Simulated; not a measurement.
# A two-dimensional sheet of BP of the honeycomb type: a line through an energy map

Aim: follow the energy of a two-dimensional sheet of BP of the honeycomb type (2 atoms in the cell) along one coordinate, buckling: height of B1 above P2, with the other held at lattice constant a of the sheet (both vectors scaled alike) = 3.407 Å.

Program: an electronic-structure code. Level of theory: DFT PBE, scalar-relativistic, plane waves, PAW. These are calculated values, not measurements.

29 further runs of the same task are left out: 29 set aside as unsound or not needed.

## (1) The system as given

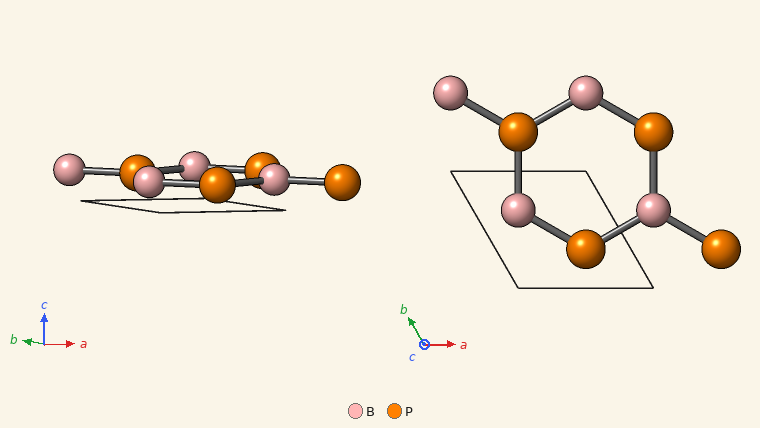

The starting structure, seen from the side (left, normal up) and from above (right) (boron pink, phosphorus orange; 2×2 surface cells, with atoms on the cell's edges repeated; the outline under the slab is one cell, and the vacuum is left out).

Structure file:

```
B P
1.0
     3.40700    0.00000    0.00000
    -1.70350    2.95055    0.00000
     0.00000    0.00000   28.00000
B P
1 1
Direct
  0.33333 0.66667 0.50000
  0.66667 0.33333 0.50000
```

This is the geometry of the first run shown, built on a cell relaxed beforehand with the same method.

## (2) What is varied

Atoms count from 1 in the order of the input.

The lattice constant and the buckling of a sheet are varied, nothing relaxed.

The axes are (1) lattice constant a of the sheet (both vectors scaled alike): 8 values from 2.973 to 3.407 Å; (2) buckling: height of B1 above P2: 8 values from 0.000 to 1.000 Å.

Nothing else is relaxed. Points are written as (first, second).

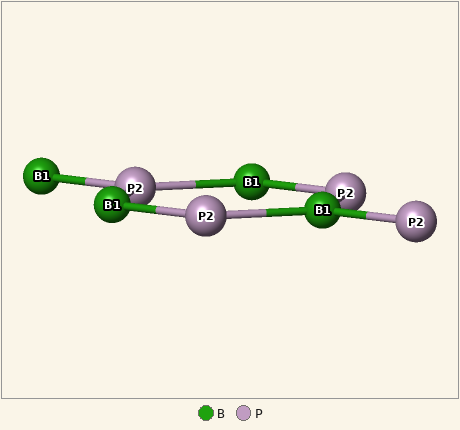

The geometry at (3.407 Å, 0.000 Å).

## (3) Point (3.407 Å, 0.000 Å)

The sheet is isolated along c: the input cuts the Coulomb interaction between periodic copies.

Contents of input.yaml:

```yaml
crystal:
  lattice:
    - [3.407, 0.0, 0.0]
    - [-1.7035, 2.9505485507, 0.0]
    - [0.0, 0.0, 28.0]
  atoms:
    - { symbol: B, position: [0.3333333333, 0.6666666667, 0.5] }
    - { symbol: P, position: [0.6666666667, 0.3333333333, 0.5] }
  periodic: [true, true, false]
basis:
  ecutwfc: 420
kpoints:
  mp_grid: { grid: [12, 12, 1] }
hamiltonian:
  xc: pbe
scf:
  occupations: { method: gaussian, width: 0.02 }
output:
  forces: true
  stress: true
  eigenvalues: true
```

Launch:

```bash
$ dft run input.yaml --threads 1 --pin off --max-ram 3072MiB --backend cpu --events-out ev --progress --plain --runs-dir out
```

Standard output:

```text
Warning: RAYON_NUM_THREADS=1 ignored (pool sized by the plan → 1); use --threads N
Engine: dft, x86_64-unknown-linux-gnu
Pseudopotentials: kind: paw
Pseudopotential: B, paw, valence charge 3, recommended cutoff 420 eV (normal), B.paw
Pseudopotential: P, paw, valence charge 5, recommended cutoff 420 eV (normal), P.paw
Functional definition: PBE
  parameter kappa = 0.804
  parameter beta = 0.06672455060314922
  exchange = pbe_x(kappa = kappa, mu = beta*pi^2/3)
  correlation = pbe_c(beta = beta)
Crystal: 2 atoms, lattice volume = 281.471 Å³
Basis set: ecut = 420 eV, 5493 PW (Γ), exchange–correlation on 48×48×384 points (8 copies of the dense FFT grid, shifted against one another)
Bands: 8, of which v1, the nominal top of the filled ones, is band 4 counted from 1 (3 counted from 0)
Symmetry: 12 space group operations
Space group: P-6m2 (ITA 187), of the structure as read, at distance tolerance 6.6e-5 Å
k-points: 19 of 144 (time reversal used)
Non-local potential: B, projectors of the file, l = 0: 2, l = 1: 2, l = 2: 1
Non-local potential: P, projectors of the file, l = 0: 2, l = 1: 2, l = 2: 2
PAW form: soft (Blöchl's): semilocal exchange-correlation on the pseudo side does not see the compensation charge
PAW one-centre angular grid: B, 110 points (default); XC on 64 Gauss nodes
PAW one-centre angular grid: P, 110 points (default); XC on 64 Gauss nodes
Initial density: superposition of atomic densities (neutral atoms: chi_scale 0, normalization atom), corrected by the library's trained network
Initial wavefunctions: pseudopotential atomic-orbital guess
Functional: x = pbe(κ = 0.804, μ = 0.2195149727645171), c = pbe(β = 0.06672455060314922)
SCF iter   1: F=—  HF=-911.367808 eV  |F-HF|=—  |Δ(HF+E_count)|=         —  Δρ=1.25e-3  dr2=6.06e-3  ethr=1.77e-3  ⟨swp⟩=10.2  Hψ=1892  notcnv=0
preconditioner: auto → none  [insulator: Δε(μ)=0.982 eV  Ē_g=10.514 eV  σ=0.020 eV  W_gap=1.00  n_scr=12 (ndim 8)  ℏωp=6.3 eV  f_vac=0.807  D(μ)=0.00/eV (n_scr^D=0)  ε∞_Penn≈1.4]
SCF iter   2: F=—  HF=-911.367462 eV  |F-HF|=—  |Δ(HF+E_count)|=   3.46e-4  Δρ=4.65e-4  dr2=8.13e-4  ethr=7.57e-5  ⟨swp⟩=3.9  Hψ=541  notcnv=0
SCF iter   3: F=—  HF=-911.367402 eV  |F-HF|=—  |Δ(HF+E_count)|=   5.97e-5  Δρ=2.21e-4  dr2=1.69e-4  ethr=1.02e-5  ⟨swp⟩=2.7  Hψ=315  notcnv=0
SCF iter   4: F=—  HF=-911.367445 eV  |F-HF|=—  |Δ(HF+E_count)|=   4.24e-5  Δρ=8.85e-5  dr2=2.56e-5  ethr=2.12e-6  ⟨swp⟩=2.9  Hψ=247  notcnv=0
SCF iter   5: F=—  HF=-911.367474 eV  |F-HF|=—  |Δ(HF+E_count)|=   2.95e-5  Δρ=2.44e-5  dr2=1.68e-6  ethr=3.20e-7  ⟨swp⟩=2.7  Hψ=284  notcnv=0
iter 6 met the thresholds in force, and the SCF goes on: an eigenvalue changes by 26.74 meV, over its tolerance of 10.00 meV (output.eigenvalues, Limitations)
SCF iter   6: F=-911.367483 eV  HF=-911.367483 eV  |F-HF|=7.76e-7  |Δ(HF+E_count)|=   8.47e-6  Δρ=4.86e-6  dr2=6.95e-8  ethr=1.25e-9  ⟨swp⟩=10.0  Hψ=1294  notcnv=0
SCF iter   7: F=-911.367483 eV  HF=-911.367483 eV  |F-HF|=6.27e-9  |Δ(HF+E_count)|=   7.99e-7  Δρ=1.22e-6  dr2=3.83e-9  ethr=8.69e-10  ⟨swp⟩=6.9  Hψ=954  notcnv=0
SCF 1 converged in 7 iterations: F = -911.367483 eV  dr2 = 3.83e-9
SCF converged after 7 iterations
an eigenvalue changed by more than its tolerance at an iteration that met the thresholds in force, so the SCF went on 1 time: the last check found none over its tolerance
Free energy (F): -911.367483 eV
Harris-Foulkes:  -911.367483 eV  (|F-HF|=6.27e-9)
Internal energy: -911.367483 eV  (E = F + TS)
E sigma→0 (E₀):  -911.367483 eV
Fermi energy:    -4.852453 eV
--- Per-component energies (eV) ---
  E_band       = -87.876675
  E_kinetic    = 111.717133
  E_local      = -3750.688257  (includes V_loc(G=0)·N_el)
  E_nonlocal   = 44.793803
  E_hartree    = 1805.566669
  E_xc         = -90.653540
  E_vxc        = -94.872771  (∫ρ·V_xc dr)
  E_paw        = -647.661204  (= ΣΔE_a)
  E_vpaw       = -9.959651  (= ΣTr[D̂ρ^β])
  E_aug_tail   = 0.000000  (compensation charges beyond the density's cutoff)
  E_ewald      = 1615.557911
  E_smearing   = -0.000000  (= −TS)
  E_closure    = 0.000000  (closes the sum)
  Σ components = -911.367483   (vs F -911.367483, Δ=0.00e0)
--- Forces (eV/Å), atoms counted from 1 ---
  atom   1  B     -0.00000000    -0.00000000     0.00000000
  atom   2  P      0.00000000     0.00000000     0.00000000
  max |Σ_I F_I| component: 4.63e-16 eV/Å
--- 2D stress c σ (N/m, compression-positive) ---
       -8.179491      -0.000000       0.000000
       -0.000000      -8.179491       0.000000
        0.000000       0.000000       0.000000
  P = ½ c Tr σ = -8.1795 N/m
--- Band table (eV; the first three rows and the last of 19) ---
  k-point 0: bands = ["-18.1516", "-8.7952", "-7.0755", "-7.0755", "-1.8762 (-1.8762°)", "-1.1863", "-1.1558", "-1.1558"]
  k-point 1: bands = ["-18.0601", "-8.6963", "-7.6160", "-7.2451", "-1.7738 (-1.7738°)", "-1.1305 (-1.1305°)", "-0.7967", "-0.7898"]
  k-point 2: bands = ["-17.7890", "-8.8190", "-8.4025", "-7.6425", "-2.0247", "-0.7925 (-0.7925°)", "0.1917", "0.2217"]
  k-point 18: bands = ["-15.3419", "-12.8760", "-10.8694", "-5.3710", "-4.3339", "1.1052", "1.1400", "2.6472"]
  ° read free of the cell's end (the report's vacuum.weakly_bound_levels)
```

Run time: 4.1 s. Hardware: 1 thread of AMD EPYC 7R43 (Zen 3), shared host; peak memory 0.44 GiB.

Read from this run: gap on the mesh 1.04 eV; ionisation potential 5.37 eV; electron affinity 4.33 eV.

## (4) Grid point (3.407 Å, 0.143 Å)

input.yaml: that of step 3 with these lines changed.

```diff
@@ -6,4 +6,4 @@
   atoms:
-    - { symbol: B, position: [0.3333333333, 0.6666666667, 0.5] }
-    - { symbol: P, position: [0.6666666667, 0.3333333333, 0.5] }
+    - { symbol: B, position: [0.3333333333, 0.6666666667, 0.5025535714] }
+    - { symbol: P, position: [0.6666666667, 0.3333333333, 0.4974464286] }
   periodic: [true, true, false]
```

Launch:

```bash
$ dft run input.yaml --threads 1 --pin off --max-ram 3072MiB --backend cpu --events-out ev --progress --plain --runs-dir out
```

Standard output:

```text
Warning: RAYON_NUM_THREADS=1 ignored (pool sized by the plan → 1); use --threads N
[... 9 set-up lines as earlier in the session ...]
Crystal: 2 atoms, lattice volume = 281.471 Å³
Basis set: ecut = 420 eV, 5493 PW (Γ), exchange–correlation on 48×48×384 points (8 copies of the dense FFT grid, shifted against one another)
Bands: 8, of which v1, the nominal top of the filled ones, is band 4 counted from 1 (3 counted from 0)
Symmetry: 6 space group operations
Space group: P3m1 (ITA 156), of the structure as read, at distance tolerance 6.6e-5 Å
k-points: 19 of 144 (time reversal used)
[... 8 set-up lines as earlier in the session ...]
SCF iter   1: F=—  HF=-911.336735 eV  |F-HF|=—  |Δ(HF+E_count)|=         —  Δρ=1.21e-3  dr2=8.86e-3  ethr=1.77e-3  ⟨swp⟩=10.3  Hψ=1900  notcnv=0
preconditioner: auto → none  [insulator: Δε(μ)=1.007 eV  Ē_g=10.477 eV  σ=0.020 eV  W_gap=1.00  n_scr=12 (ndim 8)  ℏωp=6.3 eV  f_vac=0.808  D(μ)=0.00/eV (n_scr^D=0)  ε∞_Penn≈1.4]
SCF iter   2: F=—  HF=-911.336974 eV  |F-HF|=—  |Δ(HF+E_count)|=   2.39e-4  Δρ=6.92e-4  dr2=5.68e-3  ethr=1.11e-4  ⟨swp⟩=4.0  Hψ=549  notcnv=0
SCF iter   3: F=—  HF=-911.335880 eV  |F-HF|=—  |Δ(HF+E_count)|=   1.09e-3  Δρ=3.02e-4  dr2=4.38e-4  ethr=7.10e-5  ⟨swp⟩=3.4  Hψ=307  notcnv=0  defer=1
SCF iter   4: F=—  HF=-911.335932 eV  |F-HF|=—  |Δ(HF+E_count)|=   5.15e-5  Δρ=9.48e-5  dr2=3.75e-5  ethr=5.48e-6  ⟨swp⟩=3.3  Hψ=323  notcnv=0  defer=1
SCF iter   5: F=—  HF=-911.335977 eV  |F-HF|=—  |Δ(HF+E_count)|=   4.50e-5  Δρ=2.71e-5  dr2=1.75e-6  ethr=4.68e-7  ⟨swp⟩=3.3  Hψ=337  notcnv=0
SCF iter   6: F=—  HF=-911.335983 eV  |F-HF|=—  |Δ(HF+E_count)|=   5.87e-6  Δρ=8.88e-6  dr2=2.22e-7  ethr=2.19e-8  ⟨swp⟩=3.1  Hψ=303  notcnv=0
SCF iter   7: F=-911.335984 eV  HF=-911.335984 eV  |F-HF|=4.10e-8  |Δ(HF+E_count)|=   1.40e-6  Δρ=1.67e-6  dr2=1.13e-8  ethr=1.25e-9  ⟨swp⟩=13.6  Hψ=1155  notcnv=0
SCF 1 converged in 7 iterations: F = -911.335984 eV  dr2 = 1.13e-8
SCF converged after 7 iterations
Free energy (F): -911.335984 eV
Harris-Foulkes:  -911.335984 eV  (|F-HF|=4.10e-8)
Internal energy: -911.335984 eV  (E = F + TS)
E sigma→0 (E₀):  -911.335984 eV
Fermi energy:    -4.864426 eV
--- Per-component energies (eV) ---
  E_band       = -87.580483
  E_kinetic    = 111.495089
  E_local      = -3748.233363  (includes V_loc(G=0)·N_el)
  E_nonlocal   = 44.852413
  E_hartree    = 1804.527512
  E_xc         = -90.590994
  E_vxc        = -94.791055  (∫ρ·V_xc dr)
  E_paw        = -647.655380  (= ΣΔE_a)
  E_vpaw       = -9.955481  (= ΣTr[D̂ρ^β])
  E_aug_tail   = 0.000000  (compensation charges beyond the density's cutoff)
  E_ewald      = 1614.268739
  E_smearing   = -0.000000  (= −TS)
  E_closure    = 0.000000  (closes the sum)
  Σ components = -911.335984   (vs F -911.335984, Δ=0.00e0)
--- Forces (eV/Å), atoms counted from 1 ---
  atom   1  B     -0.00000000    -0.00000000    -0.44647924
  atom   2  P      0.00000000     0.00000000     0.44646946
  max |Σ_I F_I| component: 9.78e-6 eV/Å
--- 2D stress c σ (N/m, compression-positive) ---
       -8.166481      -0.000000      -0.000000
       -0.000000      -8.166481      -0.000000
        0.000000       0.000000       0.000000
  P = ½ c Tr σ = -8.1665 N/m
--- Band table (eV; the first three rows and the last of 19) ---
  k-point 0: bands = ["-18.1142", "-8.7872", "-7.0061", "-7.0061", "-1.8821 (-1.8821°)", "-1.2615", "-1.1261", "-1.1261"]
  k-point 1: bands = ["-18.0226", "-8.6892", "-7.5515", "-7.1763", "-1.7686 (-1.7686°)", "-1.2067 (-1.2067°)", "-0.7842", "-0.7617"]
  k-point 2: bands = ["-17.7510", "-8.7673", "-8.3915", "-7.5750", "-2.0062", "-0.9472 (-0.9472°)", "0.2053", "0.2123"]
  k-point 18: bands = ["-15.2975", "-12.8384", "-10.8120", "-5.3964", "-4.3324", "1.0446", "1.2092", "2.7320"]
  ° read free of the cell's end (the report's vacuum.weakly_bound_levels)
```

It took 3.5 s on 1 thread of AMD EPYC 7R43 (Zen 3), shared host; peak memory 0.44 GiB.

Read from this run: gap on the mesh 1.06 eV; ionisation potential 5.39 eV; electron affinity 4.33 eV.

## (5) Grid point (3.407 Å, 0.429 Å)

Contents of input.yaml:

```yaml
crystal:
  lattice:
    - [3.407, 0.0, 0.0]
    - [-1.7035, 2.9505485507, 0.0]
    - [0.0, 0.0, 28.0]
  atoms:
    - { symbol: B, position: [0.3333333333, 0.6666666667, 0.5076607143] }
    - { symbol: P, position: [0.6666666667, 0.3333333333, 0.4923392857] }
  periodic: [true, true, false]
basis:
  ecutwfc: 420
kpoints:
  mp_grid: { grid: [12, 12, 1] }
hamiltonian:
  xc: pbe
scf:
  occupations: { method: gaussian, width: 0.02 }
output:
  forces: true
  stress: true
  eigenvalues: true
  write_density: true
  write_potential: true
  elf: true
  volumetric_format: npy
```

Launch:

```bash
$ dft run input.yaml --threads 1 --pin off --max-ram 3072MiB --backend cpu --events-out ev --progress --plain --runs-dir out
```

Standard output:

```text
Warning: RAYON_NUM_THREADS=1 ignored (pool sized by the plan → 1); use --threads N
[... 9 set-up lines as earlier in the session ...]
Crystal: 2 atoms, lattice volume = 281.471 Å³
Basis set: ecut = 420 eV, 5493 PW (Γ), exchange–correlation on 48×48×384 points (8 copies of the dense FFT grid, shifted against one another)
Bands: 8, of which v1, the nominal top of the filled ones, is band 4 counted from 1 (3 counted from 0)
[... 2 set-up lines as earlier in the session ...]
k-points: 19 of 144 (time reversal used)
[... 8 set-up lines as earlier in the session ...]
SCF iter   1: F=—  HF=-911.053628 eV  |F-HF|=—  |Δ(HF+E_count)|=         —  Δρ=8.82e-4  dr2=1.30e-2  ethr=1.77e-3  ⟨swp⟩=9.9  Hψ=1841  notcnv=0
preconditioner: auto → none  [insulator: Δε(μ)=1.161 eV  Ē_g=10.164 eV  σ=0.020 eV  W_gap=1.00  n_scr=12 (ndim 8)  ℏωp=6.3 eV  f_vac=0.811  D(μ)=0.00/eV (n_scr^D=0)  ε∞_Penn≈1.4]
SCF iter   2: F=—  HF=-911.056674 eV  |F-HF|=—  |Δ(HF+E_count)|=   3.05e-3  Δρ=1.30e-3  dr2=2.34e-2  ethr=1.62e-4  ⟨swp⟩=4.3  Hψ=547  notcnv=0
SCF iter   3: F=—  HF=-911.052892 eV  |F-HF|=—  |Δ(HF+E_count)|=   3.78e-3  Δρ=2.92e-4  dr2=8.37e-4  ethr=1.62e-4  ⟨swp⟩=3.6  Hψ=343  notcnv=0  defer=1
SCF iter   4: F=—  HF=-911.053025 eV  |F-HF|=—  |Δ(HF+E_count)|=   1.34e-4  Δρ=8.94e-5  dr2=4.03e-5  ethr=1.05e-5  ⟨swp⟩=3.6  Hψ=348  notcnv=0
SCF iter   5: F=—  HF=-911.053089 eV  |F-HF|=—  |Δ(HF+E_count)|=   6.39e-5  Δρ=3.88e-5  dr2=3.52e-6  ethr=5.04e-7  ⟨swp⟩=4.0  Hψ=387  notcnv=0
SCF iter   6: F=—  HF=-911.053102 eV  |F-HF|=—  |Δ(HF+E_count)|=   1.26e-5  Δρ=7.05e-6  dr2=2.55e-7  ethr=4.40e-8  ⟨swp⟩=3.5  Hψ=326  notcnv=0  defer=1
SCF iter   7: F=-911.053102 eV  HF=-911.053102 eV  |F-HF|=5.07e-8  |Δ(HF+E_count)|=   3.66e-7  Δρ=2.62e-6  dr2=2.12e-8  ethr=1.25e-9  ⟨swp⟩=20.5  Hψ=1624  notcnv=0
SCF 1 converged in 7 iterations: F = -911.053102 eV  dr2 = 2.12e-8
SCF converged after 7 iterations
Free energy (F): -911.053102 eV
Harris-Foulkes:  -911.053102 eV  (|F-HF|=5.07e-8)
Internal energy: -911.053102 eV  (E = F + TS)
E sigma→0 (E₀):  -911.053102 eV
Fermi energy:    -4.935193 eV
--- Per-component energies (eV) ---
  E_band       = -85.091727
  E_kinetic    = 109.851233
  E_local      = -3729.163639  (includes V_loc(G=0)·N_el)
  E_nonlocal   = 45.218393
  E_hartree    = 1796.532674
  E_xc         = -90.089525
  E_vxc        = -94.137712  (∫ρ·V_xc dr)
  E_paw        = -647.609014  (= ΣΔE_a)
  E_vpaw       = -9.922083  (= ΣTr[D̂ρ^β])
  E_aug_tail   = 0.000001  (compensation charges beyond the density's cutoff)
  E_ewald      = 1604.206774
  E_smearing   = -0.000000  (= −TS)
  E_closure    = -0.000000  (closes the sum)
  Σ components = -911.053102   (vs F -911.053102, Δ=0.00e0)
--- Forces (eV/Å), atoms counted from 1 ---
  atom   1  B     -0.00000000    -0.00000000    -1.62671473
  atom   2  P     -0.00000000     0.00000000     1.62661213
  max |Σ_I F_I| component: 1.03e-4 eV/Å
--- 2D stress c σ (N/m, compression-positive) ---
       -8.038125      -0.000000      -0.000000
       -0.000000      -8.038125      -0.000000
        0.000000       0.000000       0.000000
  P = ½ c Tr σ = -8.0381 N/m
--- Band table (eV; the first three rows and the last of 19) ---
  k-point 0: bands = ["-17.7902", "-8.7398", "-6.4436", "-6.4436", "-2.1086", "-1.4969", "-0.8804", "-0.8804"]
  k-point 1: bands = ["-17.6977", "-8.6490", "-7.0237", "-6.6189", "-2.0263", "-1.3727 (-1.3727°)", "-0.5994", "-0.5314"]
  k-point 2: bands = ["-17.4231", "-8.4947", "-8.1581", "-7.0267", "-2.0110", "-1.5342 (-1.5342°)", "0.2048", "0.3467"]
  k-point 18: bands = ["-14.9322", "-12.4990", "-10.3421", "-5.5410", "-4.3294", "0.4963", "1.9824", "3.0489"]
  ° read free of the cell's end (the report's vacuum.weakly_bound_levels)
```

Wall time 5 s (1 thread of AMD EPYC 7R43 (Zen 3), shared host); peak memory 0.46 GiB.

This gives gap on the mesh 1.21 eV; ionisation potential 5.48 eV (top face), 5.60 eV (bottom face); electron affinity 4.27 eV (top face), 4.39 eV (bottom face).

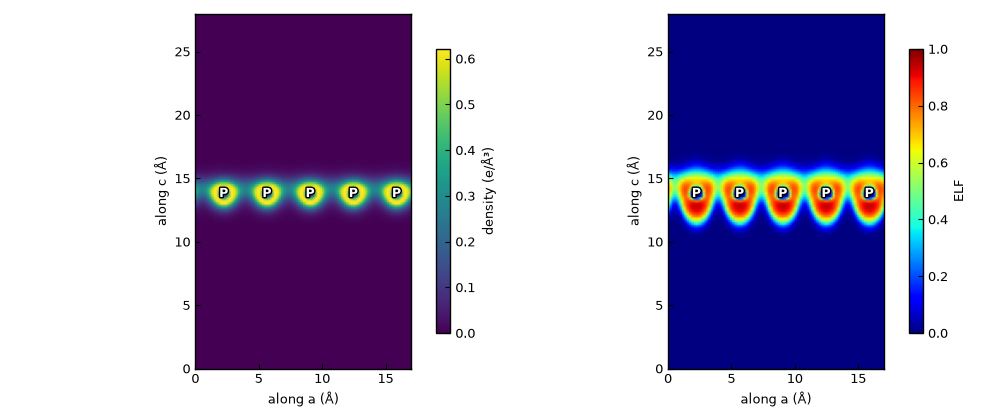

Density (left) and ELF (right) in a lattice plane of the grid's cell (edges 3.41 and 28.00 Å, at 0.333 of the third edge), which holds P. Only atoms in the plane are labelled; the density scale stops at 0.62 e/Å³. Both are smooth fields of the valence electrons: close to the nuclei they are not physical.

The highest ELF values outside the cores: 0.95 on the P–B line, 1.0 Å from P; 0.94 beside P, off the lines to its neighbours, 1.0 Å from P.

## (6) The run at (3.407 Å, 0.714 Å)

Contents of input.yaml:

```yaml
crystal:
  lattice:
    - [3.407, 0.0, 0.0]
    - [-1.7035, 2.9505485507, 0.0]
    - [0.0, 0.0, 28.0]
  atoms:
    - { symbol: B, position: [0.3333333333, 0.6666666667, 0.51275] }
    - { symbol: P, position: [0.6666666667, 0.3333333333, 0.48725] }
  periodic: [true, true, false]
basis:
  ecutwfc: 420
kpoints:
  mp_grid: { grid: [12, 12, 1] }
hamiltonian:
  xc: pbe
scf:
  occupations: { method: gaussian, width: 0.02 }
output:
  forces: true
  stress: true
  eigenvalues: true
```

Launch:

```bash
$ dft run input.yaml --threads 1 --pin off --max-ram 3072MiB --backend cpu --events-out ev --progress --plain --runs-dir out
```

Standard output:

```text
[... 33 lines left out ...]
SCF 1 converged in 8 iterations: F = -910.341306 eV  dr2 = 9.42e-9
SCF converged after 8 iterations
Free energy (F): -910.341306 eV
Harris-Foulkes:  -910.341306 eV  (|F-HF|=7.83e-11)
Internal energy: -910.341306 eV  (E = F + TS)
E sigma→0 (E₀):  -910.341306 eV
Fermi energy:    -4.871191 eV
--- Per-component energies (eV) ---
  E_band       = -80.127588
  E_kinetic    = 107.121253
  E_local      = -3693.502895  (includes V_loc(G=0)·N_el)
  E_nonlocal   = 45.613926
  E_hartree    = 1781.681296
  E_xc         = -89.111030
  E_vxc        = -92.867086  (∫ρ·V_xc dr)
  E_paw        = -647.520428  (= ΣΔE_a)
  E_vpaw       = -9.856916  (= ΣTr[D̂ρ^β])
  E_aug_tail   = 0.000001  (compensation charges beyond the density's cutoff)
  E_ewald      = 1585.376570
  E_smearing   = -0.000000  (= −TS)
  E_closure    = -0.000000  (closes the sum)
  Σ components = -910.341306   (vs F -910.341306, Δ=0.00e0)
--- Forces (eV/Å), atoms counted from 1 ---
  atom   1  B      0.00000000    -0.00000000    -3.47601197
  atom   2  P     -0.00000000     0.00000000     3.47607656
  max |Σ_I F_I| component: 6.46e-5 eV/Å
--- 2D stress c σ (N/m, compression-positive) ---
       -7.511318      -0.000000      -0.000000
       -0.000000      -7.511318      -0.000000
        0.000000       0.000000       0.000000
  P = ½ c Tr σ = -7.5113 N/m
--- Band table (eV; the first three rows and the last of 19) ---
  k-point 0: bands = ["-17.1108", "-8.7287", "-5.3800", "-5.3800", "-2.8791", "-1.0279", "-0.4313", "-0.4313"]
  k-point 1: bands = ["-17.0171", "-8.6496", "-6.0073", "-5.5633", "-2.8304", "-0.8769 (-0.8769°)", "-0.1569", "-0.1393"]
  k-point 2: bands = ["-16.7394", "-8.4691", "-7.2486", "-5.9845", "-2.7440", "-1.1935 (-1.1935°)", "0.2046", "0.4461"]
  k-point 18: bands = ["-14.2294", "-11.7514", "-9.4352", "-5.6542", "-4.3624", "-0.1698", "2.8541", "3.1208"]
  ° read free of the cell's end (the report's vacuum.weakly_bound_levels)
```

It took 3.8 s on 1 thread of AMD EPYC 7R43 (Zen 3), shared host; peak memory 0.44 GiB.

Read from this run: gap on the mesh 1.02 eV; ionisation potential 5.23 eV (top face), 5.53 eV (bottom face); electron affinity 4.21 eV (top face), 4.51 eV (bottom face).

(Part 1 of 2 ends here.)
